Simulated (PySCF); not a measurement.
C8H10P2

```xyz
20

C    -0.2007    2.1206   -0.8722
C     0.7276    1.0966   -0.2687
P     2.4242    1.5060   -0.4263
C     3.2574    0.1930    0.3423
C     2.7115   -0.9253    0.9500
P     1.0388   -1.3540    1.1205
C     0.1760   -0.0461    0.3323
C    -1.3175   -0.1683    0.3409
C    -2.0484   -0.7465   -0.8465
C    -2.0316   -1.4812    0.4584
H    -0.8384    2.5824   -0.1006
H    -0.8768    1.6570   -1.6068
H     0.3575    2.9259   -1.3712
H     4.3514    0.2826    0.3371
H     3.4080   -1.6484    1.3938
H    -1.8193    0.6826    0.8161
H    -2.9723   -0.2604   -1.1703
H    -1.4369   -1.1481   -1.6593
H    -2.9455   -1.5070    1.0563
H    -1.4313   -2.3924    0.5231
```

Geometry: PBE0-D3(BJ)/def2-SVP.

Level of theory: PySCF, PBE0/pcSseg-1, SCF density, gas phase, non-relativistic.

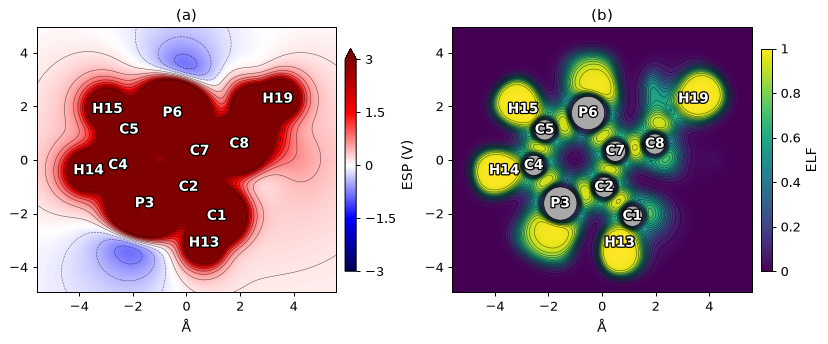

Figure 1. (a) molecular electrostatic potential; (b) electron localisation function on the plane of atoms P6, C5 and H15. Grey discs cover the atomic cores in the ELF map.

Q: Read the bonding off the picture.

A: The plane passes through C, P and H nuclei.
C–C (1.38 Å): the ELF peaks at about 0.95 between the atoms (a covalent bond).
C–P (1.73 Å): the ELF peaks at about 0.95 between the atoms: a covalent bond.
C–H (1.10 Å): the ELF climbs to about 1 towards the hydrogen, as it does in any bond to H: a covalent bond by its length.
C–C (1.51 Å): the ELF peaks at about 0.95 between the atoms; a covalent bond.
The ELF also peaks beside P3 and P6, away from the bonds: lone-pair regions.
In this plane, outside the dense part of the molecule, the potential is most negative (−0.8 V) near P3.

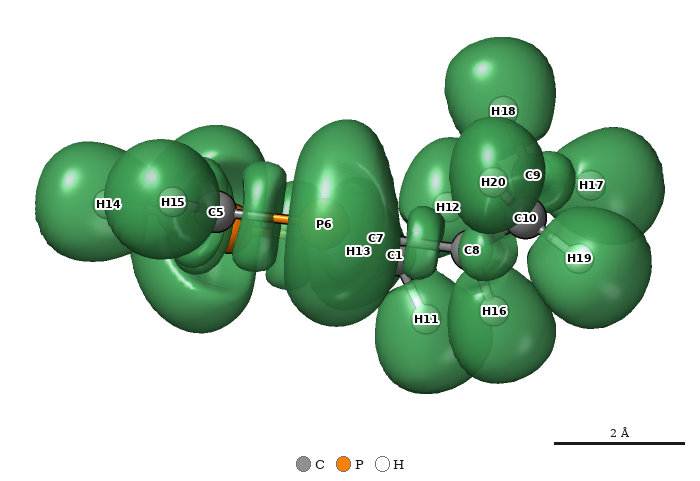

Figure 2. Isosurface of the electron localisation function at 0.75 (green), seen from one side. Core shells and regions of very low density are left out.

Q: Where are the electrons localised?

A: The surface consists of seven regions between bonded C–C atoms (shared pairs), four regions between bonded C–P atoms (shared pairs), ten regions around hydrogen nuclei and two lobes on P, pointing away from the bonds (lone pairs).

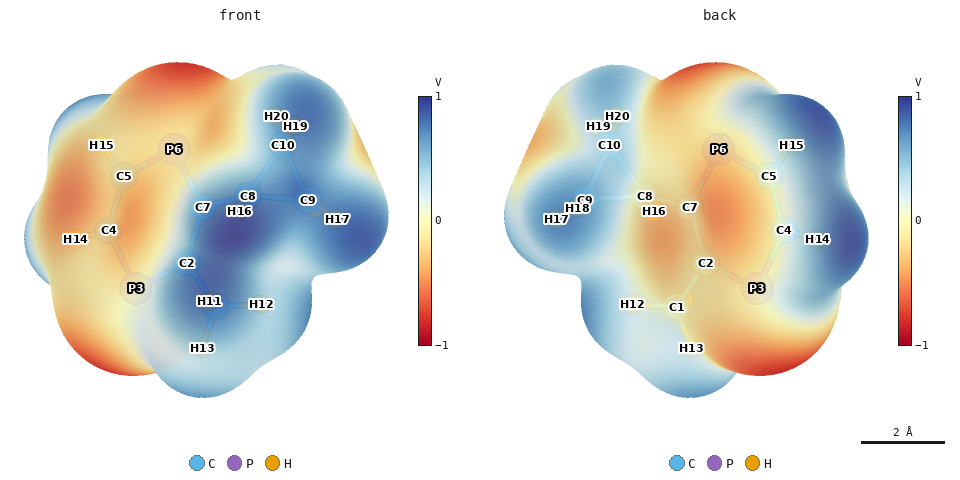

Figure 3. The molecular electrostatic potential painted on the density surface at 0.002 e/bohr³, seen from the front and from behind; the colour scale runs from red (negative) to blue (positive).

Q: Where is the surface potential most negative and most positive?

A: The most negative region (about −0.8 V) lies over P3 and P6, the most positive (about +0.9 V) over H14, H15, H16 and H17.

Q: What dipole moment does the calculation give?

A: Its dipole moment is 1.20 D.

The PBE0/pcSseg-1 NMR shielding run behind this (20 atoms in its input) took 1.7 min of wall time on one thread of Arm Neoverse N1, with a peak memory of 1 GiB. The host was shared, so the time is rough.
